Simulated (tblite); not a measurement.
# Geometry relaxation, with input and output: C10H14 (part 1 of 4)

- system: C10H14, SMILES CC(C)(C)C=C1C=CC=C1
- method: GFN2-xTB geometry optimisation, gas phase (tblite 0.8.0)

It belongs to a series of runs on one base structure; here: H on C replaced by tBu.

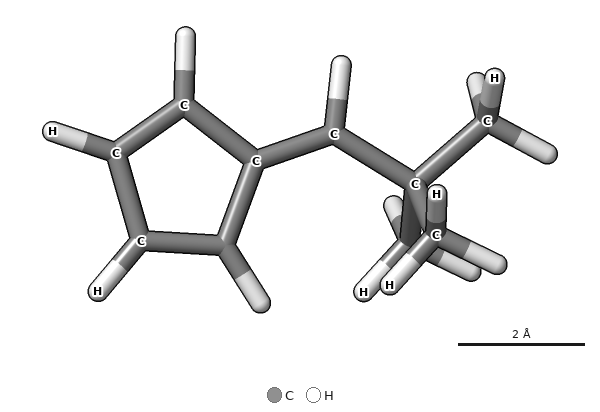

**Figure 1.** The structure as given in the input (stick view, seen at an oblique angle). Bond lengths as drawn: C–C 1.34 to 1.55 Å and C–H 1.07 to 1.11 Å.

Input:
```
{"job": {"kind": "relax", "xc": "GFN2-xTB", "basis": "xTB"}, "charge": 0, "multiplicity": 1}
C     -2.571800     0.679700     0.400800
C     -1.308100    -0.043500    -0.081700
C     -1.369900    -1.500100     0.444500
C     -1.300000    -0.019600    -1.618900
C     -0.094700     0.681800     0.506600
C      1.210100     0.417600     0.357400
C      2.264300     1.220800     0.969700
C      3.441700     0.670200     0.627800
C      3.192600    -0.493000    -0.212500
C      1.860100    -0.648200    -0.373400
H     -3.486400     0.192600     0.015200
H     -2.600600     1.720400     0.058700
H     -2.657900     0.694300     1.506000
H     -0.550200    -2.113300     0.068600
H     -2.311300    -1.971100     0.118100
H     -1.357200    -1.530700     1.548900
H     -1.216000     1.000100    -1.990400
H     -0.473800    -0.611400    -2.032100
H     -2.225900    -0.453100    -2.005000
H     -0.335600     1.553700     1.117800
H      2.114500     2.094900     1.595800
H      4.415700     1.013500     0.910500
H      3.967900    -1.106800    -0.618300
H      1.380700    -1.429200    -0.952300
```

The first line tells a small driver script what to run in tblite; the rest is the geometry in Å.

Hardware: 1 CPU thread, shared host.

Run as:
```bash
OMP_NUM_THREADS=1 python <driver script> task.json out
```

The program's output:
```
step      E/eV     max force
  0    -775.31464    0.760
  1    -775.35574    0.393
  2    -775.36863    0.287
  3    -775.37654    0.156
  4    -775.38109    0.143
  5    -775.38438    0.122
  6    -775.38687    0.102
  7    -775.38860    0.106
  8    -775.38973    0.077
  9    -775.39046    0.057
 10    -775.39102    0.060
 11    -775.39156    0.050
 12    -775.39213    0.057
 13    -775.39279    0.072
 14    -775.39350    0.069
 15    -775.39414    0.058
 16    -775.39455    0.040
 17    -775.39477    0.029
 18    -775.39493    0.027
 19    -775.39506    0.027
 20    -775.39516    0.022
 21    -775.39524    0.021
 22    -775.39533    0.025
 23    -775.39545    0.031
 24    -775.39558    0.028
 25    -775.39568    0.023
 26    -775.39578    0.021
 27    -775.39589    0.029
 28    -775.39604    0.037
 29    -775.39620    0.036
 30    -775.39638    0.029
 31    -775.39654    0.029
 32    -775.39668    0.027
 33    -775.39678    0.025
 34    -775.39688    0.023
 35    -775.39700    0.023
 36    -775.39715    0.035
 37    -775.39726    0.029
 38    -775.39732    0.013
 39    -775.39735    0.011
 40    -775.39738    0.015
 41    -775.39741    0.018
 42    -775.39743    0.014
 43    -775.39745    0.010
 44    -775.39747    0.011
 45    -775.39749    0.013
 46    -775.39751    0.011
 47    -775.39753    0.008
```

Trajectory as extended XYZ (Å, eV, eV/Å), 35 of the 48 frames kept, from step=0 to step=47:
```
24
Properties=species:S:1:pos:R:3:forces:R:3 step=0 energy=-775.31464
C    -2.5718    0.6797    0.4008   -0.6540   0.1440   0.3210
C    -1.3081   -0.0435   -0.0817    0.2120   0.0040   0.5560
C    -1.3699   -1.5001    0.4445   -0.2710  -0.0610   0.0890
C    -1.3000   -0.0196   -1.6189    0.2170  -0.3390  -0.0760
C    -0.0947    0.6818    0.5066   -0.7310   0.0190  -0.2080
C     1.2101    0.4176    0.3574   -0.5910   0.1030   0.0940
C     2.2643    1.2208    0.9697    0.2060   0.0980   0.1450
C     3.4417    0.6702    0.6278   -0.0940  -0.1230  -0.1170
C     3.1926   -0.4930   -0.2125   -0.2520   0.1720   0.1270
C     1.8601   -0.6482   -0.3734    0.5660  -0.3150  -0.2520
H    -3.4864    0.1926    0.0152    0.4880   0.1350   0.1400
H    -2.6006    1.7204    0.0587    0.1240  -0.2230   0.0280
H    -2.6579    0.6943    1.5060    0.1920  -0.0950  -0.5950
H    -0.5502   -2.1133    0.0686   -0.0540   0.2030   0.0990
H    -2.3113   -1.9711    0.1181    0.3330   0.2210   0.0770
H    -1.3572   -1.5307    1.5489    0.0860   0.1210  -0.5520
H    -1.2160    1.0001   -1.9904    0.0250  -0.0460   0.0570
H    -0.4738   -0.6114   -2.0321   -0.1640   0.2560   0.1940
H    -2.2259   -0.4531   -2.0050    0.0720   0.0920   0.1190
H    -0.3356    1.5537    1.1178   -0.0530  -0.2230  -0.1410
H     2.1145    2.0949    1.5958   -0.0810  -0.3320  -0.2620
H     4.4157    1.0135    0.9105    0.1730   0.0110   0.0150
H     3.9679   -1.1068   -0.6183    0.1630  -0.1440  -0.0950
H     1.3807   -1.4292   -0.9523    0.0890   0.3190   0.2380
24
Properties=species:S:1:pos:R:3:forces:R:3 step=1 energy=-775.35574
C    -2.5811    0.6818    0.4054   -0.0710   0.0550   0.0130
C    -1.3051   -0.0435   -0.0738   -0.2180  -0.0220   0.1990
C    -1.3738   -1.5010    0.4457    0.0030   0.0540  -0.0360
C    -1.2969   -0.0244   -1.6200    0.0110  -0.0180   0.1880
C    -0.1051    0.6821    0.5036   -0.2710   0.0000  -0.1160
C     1.2017    0.4191    0.3588   -0.2050  -0.0460  -0.0140
C     2.2672    1.2222    0.9718   -0.0970  -0.1740  -0.0800
C     3.4404    0.6684    0.6261    0.0870   0.0500   0.0230
C     3.1890   -0.4906   -0.2107    0.3780  -0.0960  -0.0460
C     1.8682   -0.6527   -0.3769   -0.1070   0.1100   0.0390
H    -3.4794    0.1946    0.0172    0.1840   0.0000   0.0370
H    -2.5988    1.7172    0.0591    0.0840  -0.1070   0.0070
H    -2.6552    0.6929    1.4975    0.1090  -0.0680  -0.2060
H    -0.5510   -2.1104    0.0700   -0.0530   0.1840   0.0860
H    -2.3066   -1.9679    0.1191    0.1110   0.1210   0.0020
H    -1.3560   -1.5290    1.5410    0.0670   0.0870  -0.2710
H    -1.2157    0.9995   -1.9896    0.0280  -0.1220   0.0830
H    -0.4761   -0.6078   -2.0293    0.0460   0.0850   0.0940
H    -2.2248   -0.4517   -2.0033    0.0460   0.0490   0.1070
H    -0.3364    1.5505    1.1158   -0.1220  -0.1040  -0.0720
H     2.1134    2.0902    1.5921   -0.0810  -0.1320  -0.1150
H     4.4182    1.0137    0.9107    0.0420  -0.0460  -0.0310
H     3.9703   -1.1088   -0.6197   -0.0040   0.0080   0.0070
H     1.3819   -1.4246   -0.9489    0.0340   0.1320   0.1000
24
Properties=species:S:1:pos:R:3:forces:R:3 step=3 energy=-775.37654
C    -2.5849    0.6840    0.4061    0.1210  -0.0450  -0.0790
C    -1.3143   -0.0442   -0.0651   -0.0660   0.0220  -0.1400
C    -1.3747   -1.4977    0.4437    0.0080   0.1020  -0.0670
C    -1.2962   -0.0264   -1.6110   -0.0370   0.0190   0.1120
C    -0.1181    0.6818    0.4980    0.0780  -0.0410  -0.0050
C     1.1910    0.4168    0.3580    0.0350  -0.0500  -0.0360
C     2.2635    1.2146    0.9686   -0.0700  -0.0780  -0.0440
C     3.4428    0.6687    0.6257   -0.0360   0.0040   0.0060
C     3.1959   -0.4917   -0.2109    0.1190  -0.0020  -0.0020
C     1.8720   -0.6477   -0.3749   -0.1310  -0.0060  -0.0150
H    -3.4710    0.1942    0.0187   -0.0880  -0.0850  -0.0540
H    -2.5944    1.7128    0.0590    0.0500   0.0730  -0.0460
H    -2.6497    0.6895    1.4884    0.0310  -0.0260   0.1310
H    -0.5525   -2.1013    0.0737    0.0830   0.0920  -0.0230
H    -2.3015   -1.9621    0.1189   -0.0710   0.0050  -0.0620
H    -1.3525   -1.5244    1.5288    0.0410   0.0560   0.0820
H    -1.2142    0.9939   -1.9851    0.0250  -0.0330   0.0920
H    -0.4742   -0.6031   -2.0236    0.0690   0.0210   0.1210
H    -2.2226   -0.4493   -1.9977    0.0000  -0.0030   0.0760
H    -0.3430    1.5456    1.1123   -0.1490   0.0130  -0.0090
H     2.1090    2.0827    1.5857   -0.0830  -0.0710  -0.0630
H     4.4213    1.0121    0.9097    0.0120  -0.0120  -0.0090
H     3.9732   -1.1109   -0.6210    0.0270  -0.0180  -0.0120
H     1.3832   -1.4182   -0.9440    0.0320   0.0630   0.0460
24
Properties=species:S:1:pos:R:3:forces:R:3 step=4 energy=-775.38109
C    -2.5836    0.6838    0.4047    0.0090  -0.0180  -0.0120
C    -1.3183   -0.0440   -0.0654    0.0820   0.0330  -0.1080
C    -1.3749   -1.4947    0.4417   -0.0130   0.0320  -0.0080
C    -1.2967   -0.0267   -1.6062   -0.0010  -0.0020  -0.0210
C    -0.1203    0.6809    0.4963    0.0570  -0.0140   0.0280
C     1.1885    0.4152    0.3571    0.0750  -0.0410  -0.0330
C     2.2611    1.2108    0.9668   -0.0330  -0.0090  -0.0030
C     3.4426    0.6687    0.6256   -0.0050  -0.0040   0.0070
C     3.1988   -0.4917   -0.2108   -0.0560  -0.0220  -0.0260
C     1.8718   -0.6463   -0.3746    0.0390  -0.0150  -0.0070
H    -3.4703    0.1923    0.0180   -0.0760  -0.0560  -0.0420
H    -2.5921    1.7130    0.0580    0.0370   0.0610  -0.0410
H    -2.6475    0.6880    1.4884    0.0230  -0.0170   0.0920
H    -0.5512   -2.0968    0.0743    0.0900   0.0810  -0.0470
H    -2.3014   -1.9602    0.1176   -0.0650  -0.0060  -0.0580
H    -1.3506   -1.5220    1.5269    0.0260   0.0550   0.0880
H    -1.2132    0.9917   -1.9819    0.0190   0.0150   0.0820
H    -0.4722   -0.6013   -2.0195    0.0400   0.0170   0.1360
H    -2.2219   -0.4487   -1.9945   -0.0180  -0.0220   0.0560
H    -0.3480    1.5445    1.1111   -0.1210   0.0010  -0.0180
H     2.1060    2.0790    1.5825   -0.0860  -0.0460  -0.0410
H     4.4226    1.0114    0.9092   -0.0340  -0.0080  -0.0080
H     3.9749   -1.1121   -0.6218    0.0140  -0.0060  -0.0050
H     1.3842   -1.4151   -0.9417   -0.0040  -0.0130  -0.0110
24
Properties=species:S:1:pos:R:3:forces:R:3 step=6 energy=-775.38687
C    -2.5833    0.6834    0.4033   -0.0620   0.0220   0.0370
C    -1.3188   -0.0422   -0.0687    0.0650   0.0040   0.0620
C    -1.3756   -1.4905    0.4398    0.0000  -0.0440   0.0430
C    -1.2969   -0.0271   -1.6024    0.0250   0.0010  -0.0770
C    -0.1204    0.6793    0.4953   -0.0170   0.0190   0.0220
C     1.1876    0.4118    0.3547    0.0530   0.0030   0.0010
C     2.2578    1.2055    0.9644    0.0170   0.0550   0.0340
C     3.4416    0.6680    0.6255    0.0240  -0.0380  -0.0170
C     3.2005   -0.4928   -0.2120   -0.0320  -0.0140  -0.0150
C     1.8737   -0.6460   -0.3749    0.0220  -0.0730  -0.0460
H    -3.4720    0.1881    0.0156    0.0180   0.0270   0.0100
H    -2.5874    1.7151    0.0551   -0.0050  -0.0250   0.0020
H    -2.6433    0.6852    1.4911    0.0060  -0.0020  -0.0400
H    -0.5456   -2.0863    0.0728    0.0320   0.0630  -0.0350
H    -2.3035   -1.9578    0.1133    0.0280   0.0120  -0.0120
H    -1.3471   -1.5157    1.5275   -0.0050   0.0410   0.0010
H    -1.2111    0.9903   -1.9739    0.0070   0.0780   0.0210
H    -0.4675   -0.5984   -2.0072    0.0390  -0.0190   0.0750
H    -2.2222   -0.4492   -1.9878   -0.0180  -0.0370   0.0070
H    -0.3602    1.5425    1.1083   -0.0310  -0.0250  -0.0260
H     2.0973    2.0727    1.5768   -0.0780   0.0120   0.0070
H     4.4223    1.0103    0.9083   -0.0520   0.0030   0.0000
H     3.9775   -1.1137   -0.6229   -0.0130   0.0140   0.0060
H     1.3848   -1.4127   -0.9400   -0.0220  -0.0790  -0.0600
24
Properties=species:S:1:pos:R:3:forces:R:3 step=7 energy=-775.38860
C    -2.5841    0.6837    0.4034   -0.0220   0.0110   0.0210
C    -1.3176   -0.0414   -0.0690   -0.0130  -0.0120   0.0750
C    -1.3757   -1.4899    0.4400    0.0170  -0.0220   0.0290
C    -1.2966   -0.0270   -1.6028    0.0210   0.0140  -0.0150
C    -0.1201    0.6790    0.4956    0.0210  -0.0050  -0.0060
C     1.1888    0.4106    0.3538   -0.0360   0.0170   0.0120
C     2.2570    1.2047    0.9642    0.0600   0.0060  -0.0010
C     3.4416    0.6670    0.6250   -0.0350  -0.0150  -0.0070
C     3.2007   -0.4935   -0.2127   -0.0110  -0.0150  -0.0110
C     1.8743   -0.6476   -0.3762   -0.0050  -0.0500  -0.0320
H    -3.4726    0.1870    0.0149    0.0390   0.0460   0.0240
H    -2.5859    1.7155    0.0541   -0.0220  -0.0400   0.0160
H    -2.6417    0.6842    1.4917   -0.0070   0.0060  -0.0570
H    -0.5426   -2.0810    0.0713    0.0080   0.0450  -0.0180
H    -2.3039   -1.9568    0.1113    0.0590   0.0130   0.0070
H    -1.3460   -1.5125    1.5282   -0.0140   0.0230  -0.0220
H    -1.2101    0.9917   -1.9705    0.0010   0.0650  -0.0040
H    -0.4647   -0.5979   -2.0009    0.0380  -0.0250   0.0330
H    -2.2228   -0.4504   -1.9852    0.0060  -0.0280  -0.0100
H    -0.3654    1.5413    1.1067    0.0060  -0.0110  -0.0110
H     2.0922    2.0708    1.5750   -0.0650   0.0410   0.0290
H     4.4209    1.0100    0.9080   -0.0200   0.0100   0.0070
H     3.9780   -1.1139   -0.6232   -0.0080   0.0100   0.0030
H     1.3844   -1.4138   -0.9409   -0.0180  -0.0830  -0.0630
24
Properties=species:S:1:pos:R:3:forces:R:3 step=8 energy=-775.38973
C    -2.5848    0.6840    0.4037    0.0220   0.0000   0.0010
C    -1.3171   -0.0411   -0.0681   -0.0430  -0.0130   0.0420
C    -1.3754   -1.4899    0.4406    0.0270   0.0120   0.0060
C    -1.2960   -0.0266   -1.6033    0.0140   0.0200   0.0380
C    -0.1190    0.6787    0.4958   -0.0380   0.0010  -0.0070
C     1.1890    0.4101    0.3535    0.0050  -0.0130  -0.0050
C     2.2576    1.2042    0.9639   -0.0270   0.0270   0.0090
C     3.4407    0.6661    0.6247    0.0220  -0.0160  -0.0100
C     3.2004   -0.4942   -0.2135   -0.0140  -0.0150  -0.0080
C     1.8746   -0.6496   -0.3775   -0.0400  -0.0240  -0.0150
H    -3.4725    0.1870    0.0147    0.0310   0.0420   0.0230
H    -2.5854    1.7152    0.0536   -0.0280  -0.0300   0.0180
H    -2.6409    0.6837    1.4913   -0.0180   0.0120  -0.0350
H    -0.5405   -2.0768    0.0699    0.0010   0.0250  -0.0040
H    -2.3032   -1.9560    0.1101    0.0630   0.0050   0.0160
H    -1.3455   -1.5100    1.5285   -0.0140   0.0040  -0.0190
H    -1.2095    0.9938   -1.9683   -0.0020   0.0280  -0.0120
H    -0.4621   -0.5981   -1.9962    0.0240  -0.0140   0.0090
H    -2.2230   -0.4517   -1.9837    0.0360  -0.0120  -0.0160
H    -0.3688    1.5405    1.1056    0.0320  -0.0050  -0.0040
H     2.0877    2.0705    1.5745   -0.0390   0.0200   0.0160
H     4.4197    1.0100    0.9079   -0.0140   0.0040   0.0040
H     3.9783   -1.1139   -0.6233    0.0020   0.0020  -0.0020
H     1.3839   -1.4161   -0.9427    0.0000  -0.0610  -0.0470
24
Properties=species:S:1:pos:R:3:forces:R:3 step=10 energy=-775.39102
C    -2.5844    0.6841    0.4041    0.0220  -0.0030  -0.0040
C    -1.3180   -0.0411   -0.0660   -0.0090   0.0130  -0.0250
C    -1.3738   -1.4890    0.4414    0.0210   0.0300  -0.0100
C    -1.2947   -0.0253   -1.6020    0.0110   0.0080   0.0340
C    -0.1194    0.6782    0.4956   -0.0050  -0.0060  -0.0030
C     1.1889    0.4089    0.3528   -0.0280  -0.0240  -0.0150
C     2.2572    1.2047    0.9638   -0.0500  -0.0110  -0.0150
C     3.4399    0.6647    0.6241   -0.0160   0.0080   0.0010
C     3.1990   -0.4957   -0.2145   -0.0170  -0.0060   0.0000
C     1.8729   -0.6527   -0.3795   -0.0260   0.0000   0.0020
H    -3.4713    0.1890    0.0156   -0.0120   0.0060   0.0020
H    -2.5864    1.7139    0.0540   -0.0160   0.0160   0.0050
H    -2.6412    0.6839    1.4899   -0.0200   0.0140   0.0270
H    -0.5380   -2.0718    0.0684    0.0180   0.0020   0.0090
H    -2.2996   -1.9553    0.1097    0.0270  -0.0190   0.0070
H    -1.3458   -1.5076    1.5284   -0.0030  -0.0120   0.0100
H    -1.2090    0.9968   -1.9668   -0.0020  -0.0290  -0.0010
H    -0.4588   -0.5987   -1.9912   -0.0040   0.0220   0.0060
H    -2.2210   -0.4534   -1.9832    0.0580   0.0080  -0.0140
H    -0.3701    1.5398    1.1045    0.0410   0.0130   0.0080
H     2.0815    2.0710    1.5747   -0.0090  -0.0160  -0.0090
H     4.4180    1.0102    0.9081   -0.0030  -0.0060  -0.0010
H     3.9786   -1.1138   -0.6235   -0.0020  -0.0020  -0.0050
H     1.3836   -1.4212   -0.9466    0.0230  -0.0080  -0.0070
```

Run time: the GFN2-xTB geometry optimisation behind this (24 atoms in its input) took 0.35 s (wall time) on one thread of Arm Neoverse V2, with a peak memory of 0.18 GiB. The machine was shared with other jobs, which can slow a run.
